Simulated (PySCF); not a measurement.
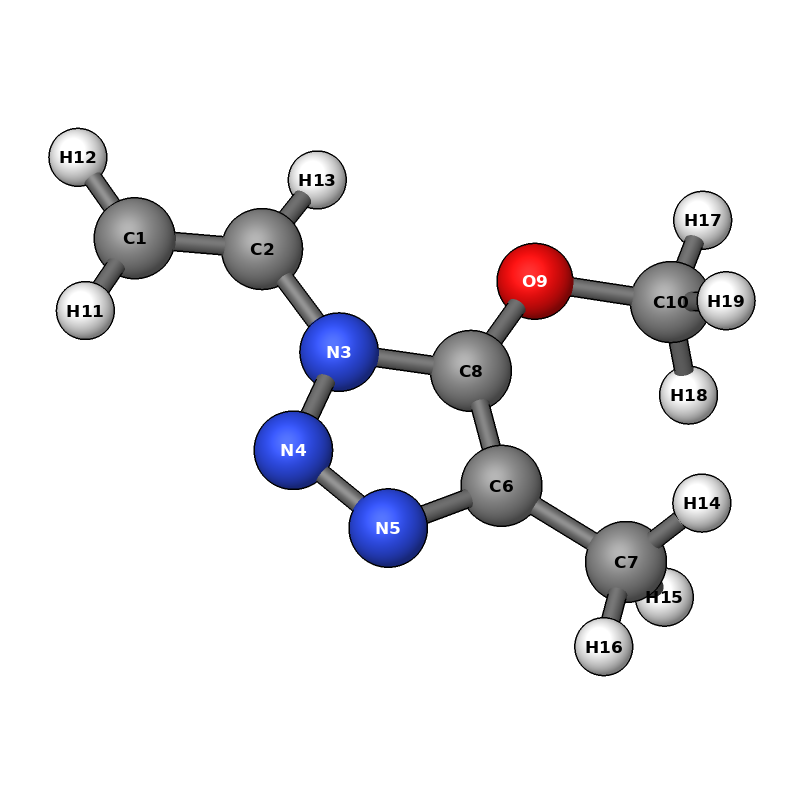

Computed geometry: GFN2-xTB optimisation. No frequency run is at hand to confirm it as a minimum. Level of theory: GIAO PBE0/pcSseg-1 NMR shielding, non-relativistic, gas phase (PySCF 2.14.0). Principal shieldings σ11 ≤ σ22 ≤ σ33, span Ω = σ33 − σ11, skew κ = 3(σiso − σ22)/Ω.

### Which N atom has the most anisotropic shielding?

N5, with a span of 527 ppm.

Give the shielding tensors of the N atoms.

```csv
atom,σ11,σ22,σ33,σiso,Ω,κ
N3,−114.8,11.5,109.4,2.0,224.2,−0.13
N4,−333.7,−97.2,132.2,−99.6,465.9,−0.02
N5,−361.3,−182.1,166.0,−125.8,527.4,0.32
```

Shieldings and span in ppm.

Timing: the PBE0/pcSseg-1 NMR shielding run behind this (19 atoms in its input) took 70 s of wall time on one thread (processor not recorded).
